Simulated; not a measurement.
**Band-structure calculation, with input and output: Mo$_{2}$C**

The run: band-structure calculation of Mo$_{2}$C (R-3m, 3 atoms in the cell). Method and program: DFT LDA, scalar-relativistic, plane waves, PAW, no spin polarisation.

The structure was made by a generator, so it may or may not be a known phase. Figures and captions count atoms from 1; the log counts them from 0 in places.

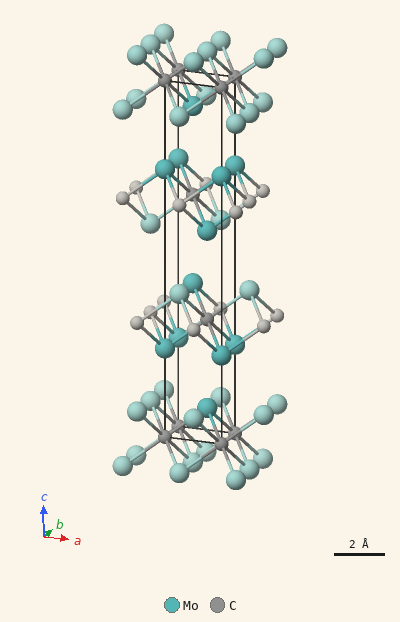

The structure (ball-and-stick view of the cell 3 times as large as that of the calculation, set on its symmetry axes, seen slightly off an axis; neighbours outside the cell are drawn fainter). Near neighbours in the crystal (not all of them lie inside the picture): Mo has 3 C at 2.12 Å; C has 6 Mo at 2.12 Å.

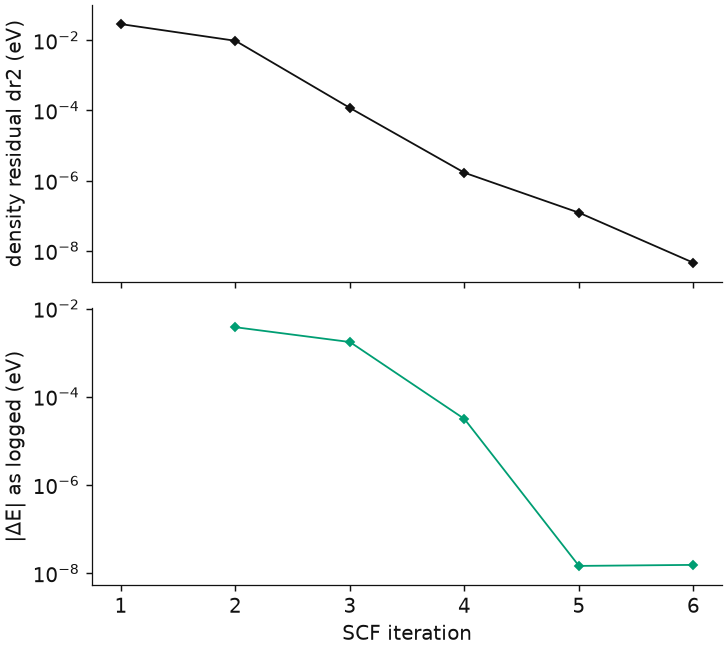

Convergence of the self-consistent field: density residual dr2 and size of the energy change against the SCF iteration. The residual falls at every step.

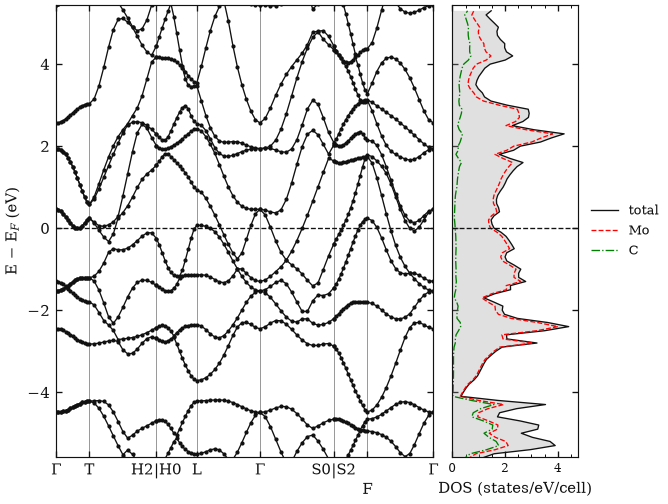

Band structure along Γ–T–H2|H0–L–Γ–S0|S2–F–Γ and density of states (projected on Löwdin-orthogonalised atomic shells), with energies from the Fermi level. Bands cross the Fermi level: a metal at this level of theory.

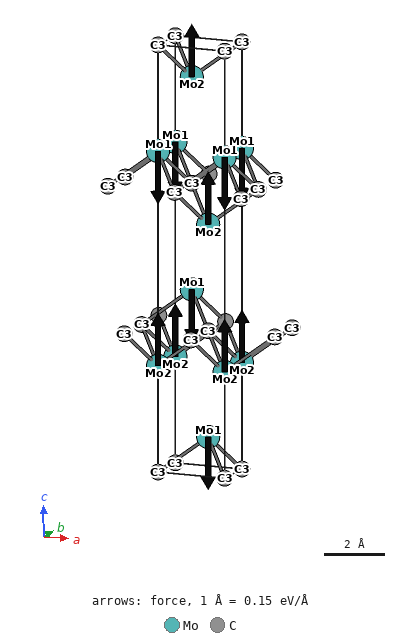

Forces on the atoms as black arrows (ball-and-stick view of the cell 3 times as large as that of the calculation, set on its symmetry axes, seen slightly off an axis; bonded neighbours outside the cell are drawn too; atoms are numbered from 1 in the order of the input). The largest act on Mo1, Mo2 (0.27 eV/Å). The geometry is not a stationary point of this energy.

The input that produced these results follows, with the program's output.

**The input**
```yaml
crystal:
  lattice:
    - [1.4953852164, 0.8633610739, 4.830989597]
    - [-1.4953852164, 0.8633610739, 4.830989597]
    - [0.0, -1.7267220978, 4.830989606]
  atoms:
    - { symbol: Mo, position: [0.751381, 0.751381, 0.751381] }
    - { symbol: Mo, position: [0.248619, 0.248619, 0.248619] }
    - { symbol: C, position: [0.0, 0.0, 0.0] }
basis:
  ecutwfc: 420
kpoints:
  mp_grid: { grid: [18, 18, 18] }
  band_path:
    path:
      - [[0.0, 0.0, 0.0], [0.5, 0.5, 0.5], [0.81204109, 0.18795891, 0.5]]
      - [[0.5, -0.18795891, 0.18795891], [0.5, 0.0, 0.0], [0.0, 0.0, 0.0], [0.34397946, -0.34397946, 0.0]]
      - [[0.65602054, 0.0, 0.34397946], [0.5, 0.0, 0.5], [0.0, 0.0, 0.0]]
    npoints: 14
hamiltonian:
  xc: lda
scf:
  occupations: { method: gaussian, width: 0.1 }
  n_extra_bands: 7
output:
  forces: true
  stress: true
  eigenvalues: true
  populations: true
  dos: { projected: true, de: 0.02, nscf_kmesh: { grid: [22, 22, 22] } }
  bader: true
```

Launched with:
```bash
dft run input.yaml --threads 1 --pin off --max-ram 3072MiB --backend cpu --events-out ev --progress --plain --runs-dir out
```

**Log**
```
basis.fft_grid_basis auto: the FFT boxes are laid along the combinations [[1, 0, -1], [0, 1, -1], [0, 0, 1]] of the cell's own vectors, 2.991, 2.991 and 5.130 Å long. The dense box has 20×20×36 points. Along the cell's own vectors, as sized, it would have 36×36×36, 3.24 times as many. Of the 12 symmetry operations that the crystal satisfies within crystal.symmetry.tolerance (time reversal apart; of a slab, those that keep its plane) the dense box along the cell's own vectors carries 12, and the one as laid loses 8 of those. basis.fft_grid_basis: typed keeps the cell's own vectors: state it where this run's energies or levels are differenced outside the engine with another run's, or held beside a run that keeps those vectors.
scf.n_extra_bands = 7 over 16 filled bands (N_el = 32.0): the run solves 23 bands
Engine: dft, x86_64-unknown-linux-gnu
Pseudopotentials: kind: paw
Pseudopotential: Mo, paw, valence charge 14, recommended cutoff 420 eV (normal), Mo.paw
Pseudopotential: C, paw, valence charge 4, recommended cutoff 420 eV (normal), C.paw
Functional definition: SPW92
  exchange = slater_x
  correlation = pw_c
Crystal: 3 atoms, lattice volume = 37.423 Å³
Basis set: ecut = 420 eV, 707 PW (Γ), FFT grids on a1−a3, a2−a3, a3
Bands: 23, of which v1, the nominal top of the filled ones, is band 16 counted from 1 (15 counted from 0)
Symmetry: 12 space group operations
Space group: R-3m (ITA 166), of the structure as read, at distance tolerance 3.3e-5 Å
k-points: 580 of 5832
Non-local potential: Mo, projectors of the file, l = 0: 3, l = 1: 2, l = 2: 2, l = 3: 1
Non-local potential: C, projectors of the file, l = 0: 2, l = 1: 2, l = 2: 1
PAW form: soft (Blöchl's): semilocal exchange-correlation on the pseudo side does not see the compensation charge
PAW frozen core: Mo, regenerated for the run's functional, and the local potential with it (the file was generated under x = pbe(κ = 0.804, μ = 0.2195149727645171), c = pbe(β = 0.06672455060314922))
PAW frozen core: C, regenerated for the run's functional, and the local potential with it (the file was generated under x = pbe(κ = 0.804, μ = 0.2195149727645171), c = pbe(β = 0.06672455060314922))
PAW one-centre angular grid: Mo, 590 points (default); XC on 64 Gauss nodes
PAW one-centre angular grid: C, 110 points (default); XC on 64 Gauss nodes
Initial density: superposition of atomic densities (neutral atoms: chi_scale 0, normalization atom), corrected by the library's trained network
Initial wavefunctions: pseudopotential atomic-orbital guess
Functional: x = slater, c = lda
SCF iter   1: F=—  HF=-9929.049739 eV  |F-HF|=—  |Δ(HF+E_count)|=         —  Δρ=1.11e-2  dr2=2.90e-2  ethr=1.77e-3  ⟨swp⟩=5.1  Hψ=63450  notcnv=0
preconditioner: auto → Kerker (q_TF=auto, 2.658 Å⁻¹)  [metal: Δε(μ)=0.005 eV  Ē_g=7.946 eV  σ=0.100 eV  W_gap=0.03  n_scr=16 (ndim 8)  ℏωp=24.3 eV  f_vac=0.000  D(μ)=1.58/eV (n_scr^D=16)]
SCF iter   2: F=—  HF=-9929.045970 eV  |F-HF|=—  |Δ(HF+E_count)|=   3.77e-3  Δρ=6.17e-3  dr2=9.70e-3  ethr=9.06e-5  ⟨swp⟩=1.0  Hψ=17980  notcnv=0
SCF iter   3: F=—  HF=-9929.044229 eV  |F-HF|=—  |Δ(HF+E_count)|=   1.74e-3  Δρ=5.49e-4  dr2=1.18e-4  ethr=3.03e-5  ⟨swp⟩=2.1  Hψ=14820  notcnv=0
SCF iter   4: F=—  HF=-9929.044197 eV  |F-HF|=—  |Δ(HF+E_count)|=   3.13e-5  Δρ=1.04e-4  dr2=1.68e-6  ethr=3.70e-7  ⟨swp⟩=2.1  Hψ=16067  notcnv=0
SCF iter   5: F=—  HF=-9929.044197 eV  |F-HF|=—  |Δ(HF+E_count)|=   1.46e-8  Δρ=1.97e-5  dr2=1.22e-7  ethr=5.24e-9  ⟨swp⟩=2.4  Hψ=19070  notcnv=0
SCF iter   6: F=-9929.044197 eV  HF=-9929.044197 eV  |F-HF|=2.53e-9  |Δ(HF+E_count)|=   1.54e-8  Δρ=3.40e-6  dr2=4.55e-9  ethr=3.13e-10  ⟨swp⟩=7.7  Hψ=48505  notcnv=0
SCF 1 converged in 6 iterations: F = -9929.044197 eV  dr2 = 4.55e-9
  greatest PAW one-centre occupation: 0.999 electrons in one spin orbital (limit 2), on the Mo atom at site 1 (counted from 0), in its partial waves of l = 0
NSCF: frozen V_eff on 101 k-points
NSCF: frozen V_eff on 1024 k-points
SCF converged after 6 iterations
Free energy (F): -9929.044197 eV
Harris-Foulkes:  -9929.044197 eV  (|F-HF|=2.53e-9)
Internal energy: -9929.036382 eV  (E = F + TS)
E sigma→0 (E₀):  -9929.040290 eV
Entropy (-TS):   -0.007816 eV (-2.605 meV/atom)
Fermi energy:    19.276846 eV
--- Per-component energies (eV) ---
  E_band       = -119.354463
  E_kinetic    = 971.529165
  E_local      = -1737.187388  (includes V_loc(G=0)·N_el)
  E_nonlocal   = 321.859898
  E_hartree    = 571.398026
  E_xc         = -413.207233
  E_vxc        = -517.498323  (∫ρ·V_xc dr)
  E_paw        = -6269.492778  (= ΣΔE_a)
  E_vpaw       = -300.854102  (= ΣTr[D̂ρ^β])
  E_aug_tail   = 0.000032  (compensation charges beyond the density's cutoff)
  E_ewald      = -3374.944568
  E_core_change = 1.008465  (= ΣΔE_core)
  E_smearing   = -0.007816  (= −TS)
  E_closure    = -0.000000  (closes the sum)
  Σ components = -9929.044197   (vs F -9929.044197, Δ=0.00e0)
--- Forces (eV/Å), atoms counted from 1 ---
  atom   1  Mo    -0.00000000    -0.00000000    -0.27144392
  atom   2  Mo     0.00000000     0.00000000     0.27144392
  atom   3  C     -0.00000000     0.00000000     0.00000000
  max |Σ_I F_I| component: 2.31e-18 eV/Å
--- Stress (GPa, compression-positive) ---
      -12.602829       0.000000      -0.000000
        0.000000     -12.602829      -0.000000
       -0.000000      -0.000000     -12.737656
  P = ⅓ Tr σ = -12.6478 GPa (-126.478 kbar)
--- Band table (eV; the first three rows and the last of 580) ---
  k-point 0: bands = ["-41.8125", "-41.6787", "-16.3842", "-15.6441", "-15.6441", "-15.5346", "-15.5346", "-15.4692", "6.6253", "12.3626", "14.7831", "14.7831", "16.8247", "17.7478", "17.7478", "17.9788", "19.7365", "19.7365", "21.2179", "21.2179", "21.8439", "24.7215", "24.7215"]
  k-point 1: bands = ["-41.8091", "-41.6773", "-16.3744", "-15.6638", "-15.6480", "-15.5565", "-15.5402", "-15.4728", "6.6749", "12.4391", "14.6247", "14.8083", "16.8959", "17.6707", "17.8045", "18.0351", "19.4840", "19.7360", "21.2092", "21.2476", "22.0244", "24.7273", "24.7860"]
  k-point 2: bands = ["-41.7990", "-41.6732", "-16.3455", "-15.7198", "-15.6591", "-15.6190", "-15.5561", "-15.4841", "6.8148", "12.6570", "14.2702", "14.8751", "16.9848", "17.4502", "17.9678", "18.1843", "18.9631", "19.7615", "21.1754", "21.3074", "22.4515", "24.7662", "24.9688"]
  k-point 579: bands = ["-41.7490", "-41.7431", "-15.9642", "-15.9144", "-15.5989", "-15.5989", "-15.5806", "-15.5806", "7.0189", "12.0943", "15.0612", "15.0612", "16.4494", "17.4791", "18.0672", "18.0672", "19.5196", "19.5196", "19.8555", "19.8555", "22.3132", "25.6074", "25.6074"]
--- Löwdin populations: 3 sites ---
  site symbol       q [e]
     0     Mo     13.6534
     1     Mo     13.6534
     2      C      4.5495
  spilling = 0.004487 (of n_electrons = 32.000000)
--- Bader charges: 3 sites ---
  site symbol  charge [e]  shift [e]
     0     Mo      0.6706     0.0005
     1     Mo      0.6706     0.0005
     2      C     -1.3412     0.0009
  estimated error of the sums over rays = 5.3e-4 e
```

**File bader_charges.tsv**
```
# site	symbol	x_ang	y_ang	z_ang	partial_charge_e	electrons	volume_ang3	relative_density_drop	shared_charge_e	partial_wave_shift_e
# quadrature_error_electrons = 5.3e-4
0	Mo	0.0000	0.0000	10.8897	0.67063	41.32937	14.35	-	0.67063	0.00047
1	Mo	0.0000	0.0000	3.6032	0.67062	41.32938	14.35	-	0.67062	0.00047
2	C	0.0000	0.0000	0.0000	-1.34125	7.34125	8.72	-	-1.34125	0.00094
```

**File populations.tsv**
```
# site	symbol	l	j	q
# orbitals = lowdin
# n_electrons = 32.000000
# spilling = 0.004487
0	Mo	0_4S	-	1.945109
0	Mo	0_5S	-	0.589474
0	Mo	1_4P	-	5.980381
0	Mo	2_4D	-	5.138469
1	Mo	0_4S	-	1.945109
1	Mo	0_5S	-	0.589474
1	Mo	1_4P	-	5.980381
1	Mo	2_4D	-	5.138469
2	C	0_2S	-	1.272329
2	C	1_2P	-	3.277214
```

**Key numbers**

| quantity | value |
| --- | --- |
| outcome | converged |
| space group (tolerance 0.01 Å) | R-3m (166) |
| electrons treated | 32 |
| free energy | −9929.0442 eV |
| Fermi energy | 19.277 eV |
| gap on the k-point mesh | none (metallic) |
| pressure | −12.65 GPa |
| largest force (length of the vector) | 0.271 eV/Å |
| hardware | 1 thread of AMD EPYC (Zen 5), 192 GiB of memory available, shared host |
| wall time | 38 s |
| peak memory | 0.83 GiB |

**Remarks**

The cell is under a tension of 12.6 GPa at this level, so it is not at its equilibrium volume.
